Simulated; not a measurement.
# Dielectric response of LiF (110) films, part 2 of 5

Wanted: ε of rocksalt LiF (110) by finite fields on slabs, and the band edges against the vacuum where run.

Plane-wave DFT, PBE, built-in PAW (the session's first sound run).

So far, gap on the k-mesh (eV): step 2 (relaxing the film, 10 atoms, units 5) 6.05.

**3. The relaxed film, single point, 10 atoms, units 5**

The film was relaxed beforehand; a single point on the relaxed positions gives its levels and potential.

input.yaml reads:

```yaml
crystal:
  lattice:
    - [2.84964033, 0.0, 0.0]
    - [0.0, 4.03, 0.0]
    - [0.0, 0.0, 23.6992806564]
  atoms:
    - { symbol: Li, position: [0.5, 0.5, 0.3852992913] }
    - { symbol: F, position: [0.5, 0.0, 0.3797772186] }
    - { symbol: Li, position: [0.0, 0.0, 0.4354315921] }
    - { symbol: F, position: [0.0, 0.5, 0.4379992862] }
    - { symbol: Li, position: [0.5, 0.5, 0.5] }
    - { symbol: F, position: [0.5, 0.0, 0.499999996] }
    - { symbol: Li, position: [0.0, 0.0, 0.5645684098] }
    - { symbol: F, position: [0.0, 0.5, 0.5620007112] }
    - { symbol: Li, position: [0.5, 0.5, 0.6147007103] }
    - { symbol: F, position: [0.5, 0.0, 0.6202227844] }
kpoints:
  mp_grid: { grid: [10, 6, 1] }
hamiltonian:
  xc: pbe
scf:
  occupations: { method: fixed }
  convergence: { dr2_threshold: 1.0e-09 }
efield:
  axis: 3
  dipole_correction: true
  ramp_position: 0.97
  ramp_width: 0.06
output:
  eigenvalues: true
  write_potential: true
  write_density: true
  volumetric_format: npy
```

Launch:

```bash
$ dft run input.yaml --threads 8 --pin off --max-ram 12288MiB --backend cpu --events-out ev --progress --plain --runs-dir out
```

Numbers of over 12 decimals in the logs are rounded to 6 here.

The program printed:

```text
[...]
Crystal: 10 atoms, lattice volume = 272.164 Å³
Basis set: ecut = 420 eV, 5335 PW (Γ)
Bands: 35, of which v1, the nominal top of the filled ones, is band 25 counted from 1 (24 counted from 0)
Symmetry: 4 space group operations
k-points: 24 of 60
[...]
SCF iter   1: F=—  HF=-5079.761889 eV  |F-HF|=—  |Δ(HF+E_count)|=         —  Δρ=9.53e-4  dr2=2.32e-3  ethr=1.77e-3  p=0.000 e·Å  D=4.32e-8 V/Å  ΔV_dip=-0.00 eV  dr2_dipole=6.48e-10  V_vac-E_F(+/−)=7.01/7.01 eV  ⟨swp⟩=5.4  Hψ=3294  notcnv=0  defer=175
[...]
SCF iter   8: F=-5079.765208 eV  HF=-5079.765208 eV  |F-HF|=1.91e-11  |Δ(HF+E_count)|=   1.86e-9  Δρ=3.46e-7  dr2=1.92e-10  ethr=2.00e-12  p=-0.000 e·Å  D=-3.56e-9 V/Å  ΔV_dip=0.00 eV  dr2_dipole=1.53e-14  V_vac-E_F(+/−)=7.14/7.14 eV  ⟨swp⟩=15.7  Hψ=4604  notcnv=0
SCF 1 converged in 8 iterations: F = -5079.765208 eV  dr2 = 1.92e-10
[...]
SCF converged after 8 iterations
Free energy (F): -5079.765208 eV
[...]
Internal energy: -5079.765208 eV  (E = F + TS)
E sigma→0 (E₀):  -5079.765208 eV
Fermi energy:    -4.469316 eV
Dipole field:    D = 0.000000 V/Å  (p = 0.000000 e·Å, saw-weighted, corrected)
Work function:   Φ+ = 7.1436 eV   Φ− = 7.1437 eV
[...]
--- Band table (eV; the first three rows and the last of 24) ---
  k-point 0: bands = [... 21 lower, -5.0638, -5.0626, -4.4703, -4.4693, 1.5819, 1.6276, 2.7850, 3.3372, ... 6 higher]
  k-point 1: bands = [... 21 lower, -5.0853, -5.0561, -4.4800, -4.4774, 1.8246, 1.8573, 3.0416, 3.5848, ... 6 higher]
  k-point 2: bands = [... 21 lower, -5.1388, -5.0635, -4.5023, -4.4897, 2.5045, 2.5197, 3.8009, 4.3033, ... 6 higher]
  k-point 23: bands = [... 21 lower, -5.2956, -5.2724, -5.2630, -4.8237, 4.7566, 5.3089, 6.3269, 7.4505, ... 6 higher]
```

The job ended after 5.8 s (8 threads of Arm Neoverse N1, shared host; peak memory 0.8 GiB; 42 s of CPU time).

In the SCF lines HF is the Harris–Foulkes energy and dr2 the Hartree energy of the density residual, in eV; the loop may stop once dr2 is under the threshold and the program's other checks hold. Hψ counts applications of the Hamiltonian.

This step gave:

| Quantity | Value |
| --- | --- |
| gap on the k-mesh | 6.051 eV |
| dipole along the normal | 2.09e-7 e·Å |
| ionisation energy, upper face | 7.144 eV |
| electron affinity, upper face | 1.092 eV |

Running mean over 1.425 Å of the planar mean; the ramp of the sawtooth is left out. Table of electron's electrostatic potential energy less the highest filled level by z:

| z (Å) | electron's electrostatic potential energy less the highest filled level (eV) |
| --- | --- |
| 3 | 7.14 |
| 4 | 7.14 |
| 5 | 7.14 |
| 6 | 7.14 |
| 7 | 7.10 |
| 8 | 5.68 |
| 9 | 0.301 |
| 10 | -0.681 |
| 11 | 0.407 |
| 12 | 0.215 |
| 13 | 0.172 |
| 14 | -0.807 |
| 15 | 1.35 |
| 16 | 6.70 |
| 17 | 7.13 |
| 18 | 7.14 |
| 19 | 7.14 |
| 20 | 7.14 |

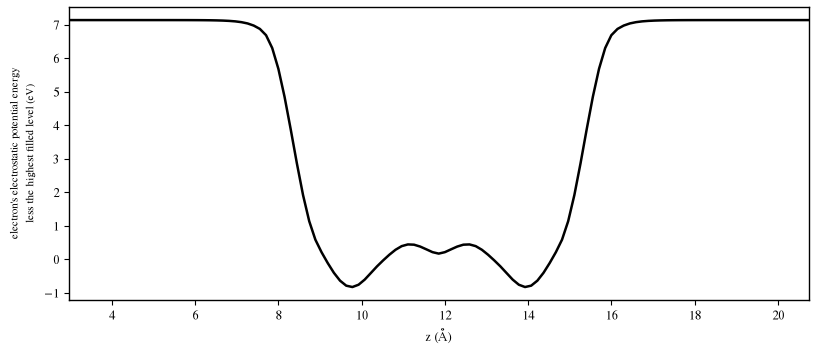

Electron's electrostatic potential energy less the highest filled level against z.

The gap is 6.05 eV, with the valence edge 7.14 eV and the conduction edge 1.09 eV under the upper vacuum level.

**4. Single point, 10 atoms, units 5, field 0.1 V/Å**

A sawtooth potential applies the field, turning back in the middle of the vacuum. With the dipole correction the typed value is the field outside the slab. The induced dipole is small, so the SCF threshold is tight.

Changes to input.yaml since step 3:

```diff
@@ -22,3 +22,3 @@
   occupations: { method: fixed }
-  convergence: { dr2_threshold: 1.0e-09 }
+  convergence: { dr2_threshold: 1.0e-10 }
 efield:
@@ -28,4 +28,4 @@
   ramp_width: 0.06
+  amplitude: 0.1
 output:
-  eigenvalues: true
   write_potential: true
```

The program printed:

```text
[...]
Crystal: 10 atoms, lattice volume = 272.164 Å³
Basis set: ecut = 420 eV, 5335 PW (Γ)
Bands: 35, of which v1, the nominal top of the filled ones, is band 25 counted from 1 (24 counted from 0)
Symmetry: 4 space group operations
k-points: 24 of 60
[...]
SCF iter   1: F=—  HF=-5084.016640 eV  |F-HF|=—  |Δ(HF+E_count)|=         —  Δρ=6.49e-2  dr2=1.21e1  ethr=3.10e-3  p=0.054 e·Å  D=3.58e-2 V/Å  ΔV_dip=-0.85 eV  dr2_dipole=8.89e-4  V_vac-E_F(+/−)=15.54/14.23 eV  ⟨swp⟩=5.5  Hψ=3384  notcnv=0  defer=181
[...]
SCF iter  12: F=-5079.766508 eV  HF=-5079.766508 eV  |F-HF|=1.46e-11  |Δ(HF+E_count)|=  8.82e-11  Δρ=9.11e-8  dr2=8.09e-12  ethr=1.00e-12  p=0.026 e·Å  D=1.73e-2 V/Å  ΔV_dip=-0.41 eV  dr2_dipole=4.96e-15  V_vac-E_F(+/−)=7.86/6.11 eV  ⟨swp⟩=15.9  Hψ=4752  notcnv=0
SCF 1 converged in 12 iterations: F = -5079.766508 eV  dr2 = 8.09e-12
[...]
SCF converged after 12 iterations
[...]
Free energy (F): -5079.766508 eV
[...]
Internal energy: -5079.766508 eV  (E = F + TS)
E sigma→0 (E₀):  -5079.766508 eV
Fermi energy:    -4.333982 eV
Dipole field:    D = 0.017286 V/Å  (p = 0.025999 e·Å, saw-weighted, corrected)
Work function:   not extracted (applied field tilts the vacuum); planar V_es + V_field profile in the machine report
[...]
--- Band table (eV; the first three rows and the last of 24) ---
  k-point 0: bands = [... 21 lower, -5.0627, -5.0238, -4.6061, -4.3340, 1.3193, 1.8730, 2.4369, 3.5329, ... 6 higher]
  k-point 1: bands = [... 21 lower, -5.0855, -5.0065, -4.6151, -4.3426, 1.5571, 2.1083, 2.6908, 3.7813, ... 6 higher]
  k-point 2: bands = [... 21 lower, -5.1395, -4.9796, -4.6325, -4.3595, 2.2364, 2.7741, 3.4400, 4.4915, ... 6 higher]
  k-point 23: bands = [... 21 lower, -5.3623, -5.2987, -5.1478, -4.7938, 4.7223, 5.3387, 6.3211, 7.2145, ... 6 higher]
```

It took 6.7 s on 8 threads; peak memory 0.78 GiB; 50 s of CPU time.

Numbers from this step:

- gap on the k-mesh: 5.653 eV
- dipole along the normal: 0.02600 e·Å

The dipole is 0.0260 e·Å, and the gap on the mesh 5.653 eV.

**5. Single point, 10 atoms, units 5, field -0.1 V/Å**

Changes to input.yaml since step 4:

```diff
@@ -28,3 +28,3 @@
   ramp_width: 0.06
-  amplitude: 0.1
+  amplitude: -0.1
 output:
```

The program printed:

```text
[...]
Crystal: 10 atoms, lattice volume = 272.164 Å³
Basis set: ecut = 420 eV, 5335 PW (Γ)
Bands: 35, of which v1, the nominal top of the filled ones, is band 25 counted from 1 (24 counted from 0)
Symmetry: 4 space group operations
k-points: 24 of 60
[...]
k-point 0: bands = [... 21 lower, -5.0627, -5.0238, -4.6061, -4.3340, 1.3193, 1.8730, 2.4369, 3.5329, ... 6 higher]
  k-point 1: bands = [... 21 lower, -5.0855, -5.0065, -4.6151, -4.3426, 1.5571, 2.1083, 2.6908, 3.7813, ... 6 higher]
  k-point 2: bands = [... 21 lower, -5.1395, -4.9796, -4.6325, -4.3595, 2.2364, 2.7741, 3.4400, 4.4915, ... 6 higher]
  k-point 23: bands = [... 21 lower, -5.3623, -5.2987, -5.1478, -4.7938, 4.7223, 5.3387, 6.3211, 7.2144, ... 6 higher]
[key lines of the parts left out:]
SCF converged after 12 iterations
Free energy (F): -5079.766508 eV
Fermi energy:    -4.333980 eV
Dipole field:    D = -0.017285 V/Å  (p = -0.025999 e·Å, saw-weighted, corrected)
```

Run time: 6.7 s. Hardware: 8 threads; peak memory 0.78 GiB; 50 s of CPU time.

The dipole is -0.0260 e·Å, and the gap on the mesh 5.653 eV.

**6. Response with the atoms held, 10 atoms, units 5**

This step: plane-wave DFT, PBE, built-in PAW; response to a field along the normal, atoms held.

The two fields give this film's response with the atoms held: the electronic part.

Numbers from this step:

| Item | Value |
| --- | --- |
| equivalent conductor thickness p/(ε₀AE) | 4.097 Å |
| distance between the outer atoms | 5.698 Å |
| thickness | 7.124 Å |

Local field over the applied field, running mean. From the potentials at -0.1 and 0.1 V/Å; running mean over 1.425 Å, taken twice. Local field over applied field against z:

| z (Å) | local field over applied field |
| --- | --- |
| 6 | 0.993 |
| 8 | 0.746 |
| 10 | 0.459 |
| 12 | 0.488 |
| 14 | 0.453 |
| 16 | 0.823 |
| 18 | 0.997 |

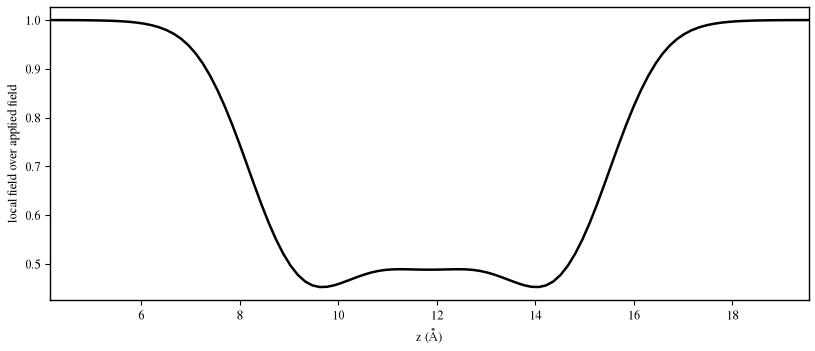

Local field over applied field, plotted against z.

The induced electron density oscillates, so the rows of the table below give means over windows of 2 Å about each position, cut where the curve ends. Its maxima inside the range that stand out by 2 % of the span (Å: e/Å³ per V/Å): 8.3: 0.00266, 9.0: 0.0012, 9.9: -3.1e-4, 10.5: 1.1e-4, 11.3: 5.0e-4, 12.0: 3.7e-4, 12.9: 2.3e-4, 13.5: 7.9e-4, 14.1: 6.3e-4, 14.8: -6.1e-4. Its minima: 8.9: 6.1e-4, 9.6: -6.3e-4, 10.2: -7.9e-4, 10.8: -2.3e-4, 11.7: -3.7e-4, 12.4: -5.0e-4, 13.2: -1.1e-4, 13.8: 3.1e-4, 14.7: -0.0012, 15.4: -0.00266.

Electrons, planar mean, per unit field. Induced electron density against z; means over each step:

| z (Å) | induced electron density (e/Å³ per V/Å) |
| --- | --- |
| 6 | 7.9e-5 |
| 8 | 0.00143 |
| 10 | -1.4e-4 |
| 12 | 2.1e-5 |
| 14 | -8.5e-6 |
| 16 | -0.00134 |
| 18 | -4.0e-5 |

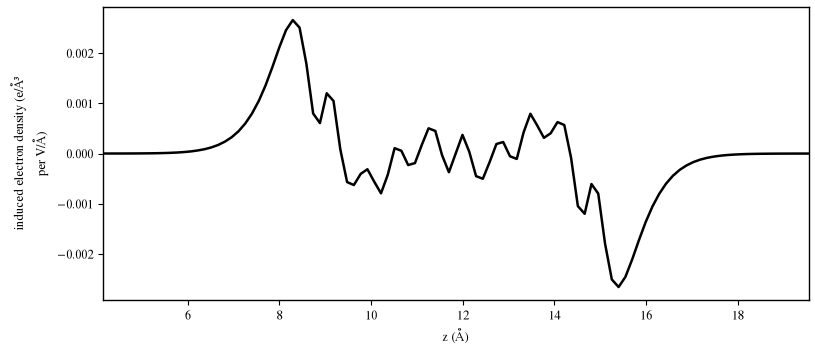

Induced electron density against z.

By hand: between -0.1 and 0.1 V/Å the dipole changes by 0.05200 e·Å, a slope of 0.2600 e·Å²/V. A perfect conductor of thickness t has p = ε₀AEt, so t = 180.95 × 0.2600 / 11.484 = 4.10 Å (e/ε₀ = 180.95 V·Å, A in Å²).

The induced dipole is that of a conductor 4.10 Å thick.

**7. Relaxing in the field, 10 atoms, field 0.05 V/Å**

This step: plane-wave DFT, PBE, built-in PAW.

Now the atoms may follow the field. A weak field makes forces of meV/Å to tens of meV/Å, so the force tolerance is set well below the usual one.

Changes to input.yaml since step 5:

```diff
@@ -28,3 +28,6 @@
   ramp_width: 0.06
-  amplitude: -0.1
+  amplitude: 0.05
+relax:
+  f_tol: 0.0006
+  max_steps: 70
 output:
```

The program printed:

```text
[...]
Crystal: 10 atoms, lattice volume = 272.164 Å³
Basis set: ecut = 420 eV, 5335 PW (Γ), exchange–correlation on 40×54×320 points (8 copies of the dense FFT grid, shifted against one another)
Bands: 35, of which v1, the nominal top of the filled ones, is band 25 counted from 1 (24 counted from 0)
Symmetry: 4 space group operations
k-points: 24 of 60
[...]
SCF iter   1: F=—  HF=-5084.014986 eV  |F-HF|=—  |Δ(HF+E_count)|=         —  Δρ=6.48e-2  dr2=1.21e1  ethr=3.10e-3  p=0.027 e·Å  D=1.79e-2 V/Å  ΔV_dip=-0.42 eV  dr2_dipole=2.22e-4  V_vac-E_F(+/−)=15.22/14.56 eV  ⟨swp⟩=5.5  Hψ=3382  notcnv=0  defer=178
[...]
SCF iter  12: F=-5079.765541 eV  HF=-5079.765541 eV  |F-HF|=4.00e-11  |Δ(HF+E_count)|=  1.01e-10  Δρ=8.45e-8  dr2=6.39e-12  ethr=1.00e-12  p=0.013 e·Å  D=8.64e-3 V/Å  ΔV_dip=-0.20 eV  dr2_dipole=3.89e-15  V_vac-E_F(+/−)=7.50/6.62 eV  ⟨swp⟩=7.0  Hψ=3722  notcnv=0
SCF 1 converged in 12 iterations: F = -5079.765541 eV  dr2 = 6.39e-12
[...]
relax step   1: F+E_penalty+E_count = -5079.76554132 eV  Δ(F+E_penalty+E_count) = +0.000e0 eV  max|allowed force component| = 2.663e-2 eV/Å  Δτ_max = 0.0000 Å  (12 SCF iters, accepted)
[...]
SCF iter   6: F=-5079.765725 eV  HF=-5079.765725 eV  |F-HF|=1.27e-10  |Δ(HF+E_count)|=   1.00e-9  Δρ=2.60e-7  dr2=8.64e-11  ethr=1.00e-12  p=0.018 e·Å  D=1.22e-2 V/Å  ΔV_dip=-0.29 eV  dr2_dipole=3.89e-14  V_vac-E_F(+/−)=7.48/6.69 eV  ⟨swp⟩=5.4  Hψ=4297  notcnv=0
SCF 2 converged in 6 iterations: F = -5079.765725 eV  dr2 = 8.64e-11
[...]
relax step   2: F+E_penalty+E_count = -5079.76572549 eV  Δ(F+E_penalty+E_count) = -1.842e-4 eV  max|allowed force component| = 1.666e-2 eV/Å  Δτ_max = 0.0023 Å  (6 SCF iters, accepted)
SCF iter   1: F=—  HF=-5079.765808 eV  |F-HF|=—  |Δ(HF+E_count)|=         —  Δρ=6.49e-5  dr2=6.06e-5  ethr=4.35e-7  p=0.018 e·Å  D=1.22e-2 V/Å  ΔV_dip=-0.29 eV  dr2_dipole=2.49e-5  V_vac-E_F(+/−)=7.49/6.69 eV  ⟨swp⟩=2.9  Hψ=1663  notcnv=0  defer=192
[...]
SCF iter   6: F=-5079.765787 eV  HF=-5079.765787 eV  |F-HF|=3.55e-11  |Δ(HF+E_count)|=  6.00e-10  Δρ=2.27e-7  dr2=5.96e-11  ethr=1.00e-12  p=0.023 e·Å  D=1.50e-2 V/Å  ΔV_dip=-0.36 eV  dr2_dipole=4.88e-12  V_vac-E_F(+/−)=7.48/6.75 eV  ⟨swp⟩=5.0  Hψ=4122  notcnv=0
SCF 3 converged in 6 iterations: F = -5079.765787 eV  dr2 = 5.96e-11
relax step   3: F+E_penalty+E_count = -5079.76578712 eV  Δ(F+E_penalty+E_count) = -6.163e-5 eV  max|allowed force component| = 2.546e-3 eV/Å  Δτ_max = 0.0010 Å  (6 SCF iters, accepted)
SCF iter   1: F=—  HF=-5079.765769 eV  |F-HF|=—  |Δ(HF+E_count)|=         —  Δρ=1.32e-5  dr2=1.14e-6  ethr=9.14e-8  p=0.023 e·Å  D=1.50e-2 V/Å  ΔV_dip=-0.36 eV  dr2_dipole=1.72e-7  V_vac-E_F(+/−)=7.48/6.75 eV  ⟨swp⟩=2.2  Hψ=1492  notcnv=0  defer=130
[...]
SCF iter   5: F=-5079.765789 eV  HF=-5079.765789 eV  |F-HF|=1.06e-10  |Δ(HF+E_count)|=  5.73e-11  Δρ=1.71e-7  dr2=2.50e-11  ethr=1.00e-12  p=0.023 e·Å  D=1.52e-2 V/Å  ΔV_dip=-0.36 eV  dr2_dipole=1.08e-15  V_vac-E_F(+/−)=7.48/6.76 eV  ⟨swp⟩=7.1  Hψ=3781  notcnv=0
SCF 4 converged in 5 iterations: F = -5079.765789 eV  dr2 = 2.50e-11
relax step   4: F+E_penalty+E_count = -5079.76578881 eV  Δ(F+E_penalty+E_count) = -1.686e-6 eV  max|allowed force component| = 5.002e-4 eV/Å  Δτ_max = 0.0004 Å  (5 SCF iters, accepted)
NSCF: frozen V_eff on 24 k-points
[...]
SCF converged after 5 iterations
[...]
Free energy (F): -5079.765789 eV
[...]
Internal energy: -5079.765789 eV  (E = F + TS)
E sigma→0 (E₀):  -5079.765789 eV
Fermi energy:    -4.460433 eV
Dipole field:    D = 0.015235 V/Å  (p = 0.022914 e·Å, saw-weighted, corrected)
Work function:   not extracted (applied field tilts the vacuum); planar V_es + V_field profile in the machine report
[...]
--- Forces (eV/Å), atoms counted from 1 ---
  atom   1  Li     0.00000000     0.00000000    -0.00033660
  atom   2  F      0.00000000     0.00000000    -0.00009683
  atom   3  Li     0.00000000     0.00000000     0.00049940
  atom   4  F      0.00000000     0.00000000     0.00017702
  atom   5  Li     0.00000000     0.00000000    -0.00036637
  atom   6  F      0.00000000     0.00000000    -0.00010187
  atom   7  Li     0.00000000     0.00000000     0.00040281
  atom   8  F      0.00000000     0.00000000     0.00009874
  atom   9  Li     0.00000000     0.00000000    -0.00024407
  atom  10  F      0.00000000     0.00000000    -0.00004015
  max |Σ_I F_I| component: 7.90e-6 eV/Å
--- Band table (eV; the first three rows and the last of 24) ---
  k-point 0: bands = [... 21 lower, -5.0632, -5.0618, -4.4781, -4.4604, 1.5368, 1.6743, 2.7265, 3.4023, ... 6 higher]
  k-point 1: bands = [... 21 lower, -5.0844, -5.0554, -4.4870, -4.4693, 1.7758, 1.9080, 2.9823, 3.6504, ... 6 higher]
  k-point 2: bands = [... 21 lower, -5.1378, -5.0619, -4.5060, -4.4848, 2.4534, 2.5742, 3.7382, 4.3701, ... 6 higher]
  k-point 23: bands = [... 21 lower, -5.2996, -5.2723, -5.2582, -4.8234, 4.7571, 5.3108, 6.3267, 7.4107, ... 6 higher]
--- Relaxed structure (4 steps of the walk, 4 accepted, 0 SCFs on fresh bases) ---
  F+E_penalty+E_count = -5079.76578881 eV   max|allowed force component| = 5.002e-4 eV/Å
  atoms:
    - { symbol: Li, position: [0.5, 0.500000, 0.385401] }
    - { symbol: F, position: [0.5, 0.0, 0.379643] }
    - { symbol: Li, position: [0.0, 0.0, 0.435457] }
    - { symbol: F, position: [0.0, 0.500000, 0.437967] }
    - { symbol: Li, position: [0.5, 0.500000, 0.500112] }
    - { symbol: F, position: [0.5, 0.0, 0.499886] }
    - { symbol: Li, position: [0.0, 0.0, 0.564610] }
    - { symbol: F, position: [0.0, 0.500000, 0.561981] }
    - { symbol: Li, position: [0.5, 0.500000, 0.614827] }
    - { symbol: F, position: [0.5, 0.0, 0.620116] }
```

It took 14 s on 8 threads; peak memory 0.75 GiB.

Hardly anything moved in the relaxation; the energy changed by under 0.2 meV an atom.

Numbers from this step:

```
gap on the k-mesh       : 5.997 eV
dipole along the normal : 0.02291 e·Å
```

The relaxation took 4 steps and lowered the energy by 2.5e-4 eV; the largest force on the free atoms ends at 5.0e-4 eV/Å.

The dipole is 0.0229 e·Å, and the gap on the mesh 5.997 eV.

**8. Field on, atoms free, 10 atoms, field -0.05 V/Å**

The opposite sign, again from the field-free geometry; the difference of the two cancels what relaxes without a field.

Changes to input.yaml since step 7:

```diff
@@ -28,3 +28,3 @@
   ramp_width: 0.06
-  amplitude: 0.05
+  amplitude: -0.05
 relax:
```

The program printed:

```text
[...]
Crystal: 10 atoms, lattice volume = 272.164 Å³
Basis set: ecut = 420 eV, 5335 PW (Γ), exchange–correlation on 40×54×320 points (8 copies of the dense FFT grid, shifted against one another)
Bands: 35, of which v1, the nominal top of the filled ones, is band 25 counted from 1 (24 counted from 0)
Symmetry: 4 space group operations
k-points: 24 of 60
[...]
- { symbol: F, position: [0.5, 0.0, 0.379884] }
    - { symbol: Li, position: [0.0, 0.0, 0.435390] }
    - { symbol: F, position: [0.0, 0.500000, 0.438019] }
    - { symbol: Li, position: [0.5, 0.500000, 0.499888] }
    - { symbol: F, position: [0.5, 0.0, 0.500114] }
    - { symbol: Li, position: [0.0, 0.0, 0.564543] }
    - { symbol: F, position: [0.0, 0.500000, 0.562033] }
    - { symbol: Li, position: [0.5, 0.500000, 0.614599] }
    - { symbol: F, position: [0.5, 0.0, 0.620357] }
[key lines of the parts left out:]
SCF converged after 5 iterations
Free energy (F): -5079.765789 eV
Fermi energy:    -4.460432 eV
Dipole field:    D = -0.015234 V/Å  (p = -0.022914 e·Å, saw-weighted, corrected)
```

Wall time 14 s (8 threads); peak memory 0.76 GiB.

Hardly anything moved in the relaxation; the energy changed by under 0.2 meV an atom.

The relaxation took 4 steps and lowered the energy by 2.5e-4 eV; the largest force on the free atoms ends at 5.0e-4 eV/Å.

The dipole is -0.0229 e·Å, and the gap on the mesh 5.997 eV.

**9. Response with the atoms relaxed, 10 atoms, units 5**

This step: plane-wave DFT, PBE, built-in PAW; response to a field along the normal, atoms relaxed.

The two relaxed runs give the static response.

This step gave:

```
equivalent conductor thickness p/(ε₀AE) : 7.221 Å
distance between the outer atoms        : 5.699 Å
```

Local field over the applied field, running mean. From the potentials at -0.05 and 0.05 V/Å; running mean over 1.425 Å, taken twice. Table of local field over applied field by z:

| z (Å) | local field over applied field |
| --- | --- |
| 5 | 0.999 |
| 6 | 0.993 |
| 7 | 0.891 |
| 8 | 0.515 |
| 9 | 0.181 |
| 10 | 0.0221 |
| 11 | 0.124 |
| 12 | 0.124 |
| 13 | 0.0950 |
| 14 | 0.0181 |
| 15 | 0.282 |
| 16 | 0.632 |
| 17 | 0.958 |
| 18 | 0.997 |
| 19 | 1.000 |

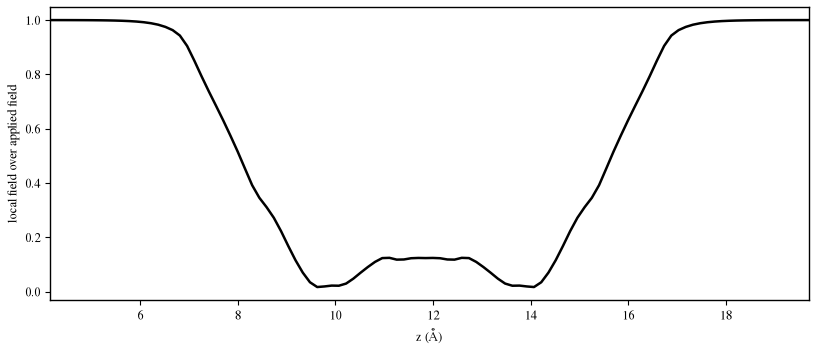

Local field over applied field against z.

The induced dipole is that of a conductor 7.22 Å thick.

(Continued in part 3 of 5.)

[Logs are printed without paths, hosts, clocks, repeated set-up lines and the standing remarks that a program may print on its own settings, such as how far it seeks lower states.]

[Hosts, paths, dates, database ids (printed as entryN), source tags and the programs' standing remarks are cut or masked in the printed files.]

[Maps of the electrostatic potential energy from the program leave out the sawtooth potential of an applied field or a dipole correction, so their vacuum need not be flat; planar profiles and work functions include it.]
